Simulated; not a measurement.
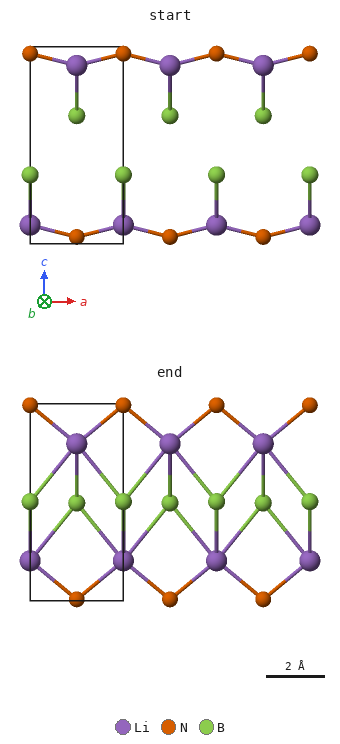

The structure of solid LiBN (a generated structure, set up in Pmmn) before (top) and after (bottom) a relaxation, at one scale.

The picture is a ball-and-stick view of the cell of the calculation, repeated 3 × 1 × 1 with one cell outlined, seen along the b axis.

The start is a swapped structure.

The calculation used DFT, PAW plane waves, PBE. (plane-wave cutoff 420 eV; k-point mesh 7 × 8 × 3; occupations cold; smearing width 0.1495 eV; no spin polarisation; atoms relaxed in a fixed cell; force threshold 0.03 eV/Å; at most 80 steps)

Q: Describe what moved and what it gained.

A: The energy falls by 1210 meV per atom in 7 accepted moves (8 points after the start). Largest force component: 3.6 eV/Å at the start, 0.023 eV/Å at the end. 1 step only repeated the SCF at the same geometry. The largest moves, 1.04 Å, are those of B atoms. Largest moves by element: B 1.04 Å, Li 0.74 Å, N 0.19 Å. The cell stays as it was. Some distances before and after: B–Li 4.101 → 2.561 Å, Li–Li 2.492 → 3.490 Å, B–B 2.950 → 2.132 Å, Li–N 1.659 → 2.087 Å. New near contacts form: B–Li (4.10 → 2.56 Å). Bond angles that change, for instance: N–Li–N 151.5° → 100.8°, Li–N–Li 151.5° → 100.8°, N–Li–N 115.4° → 88.6°. The space group stays Pmmn (No. 59).

The run behind this (6 atoms in its input) took 31 s (wall time) on 2 threads (processor not recorded). The command was `dft run input.yaml --threads 2 --pin off --max-ram 3584MiB --backend cpu --events-out ev --progress --plain --runs-dir out`. The program was a development build.
